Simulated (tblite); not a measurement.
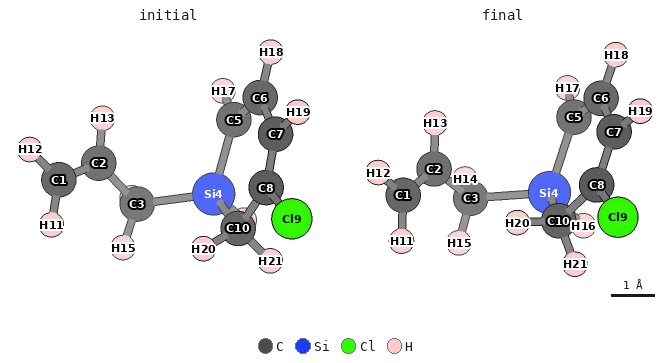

The structure of C8H11ClSi before (left) and after (right) a relaxation, at one scale.

A ball-and-stick model, seen from a free direction.

Theory: GFN2-xTB geometry optimisation, gas phase (tblite). 

> Summarise the run.

H21 moves most after the best rigid fit: 0.84 Å. By element the largest moves are H 0.84 Å, C 0.46 Å, Cl 0.21 Å, Si 0.10 Å. Among the contacts that change: C3–Si4 1.845 → 1.918 Å, C8–Cl9 1.812 → 1.743 Å, Si4–C10 1.843 → 1.908 Å, C7–C8 1.278 → 1.336 Å. Among the angles between lasting bonds that change: C5–C6–C7 118.2° → 125.5°, Si4–C5–C6 127.0° → 120.8°, C3–C2–H13 121.6° → 115.4°. Among other motions, torsion angles change about C3–Si4 by about 25°. The energy falls by 15.3 kcal/mol in 142 geometry steps.

The GFN2-xTB geometry optimisation behind this (21 atoms in its input) took 4.2 s of wall time on one thread of Intel Xeon at 2.5 GHz, with a peak memory of 0.18 GiB. The host was shared, so the time is rough.
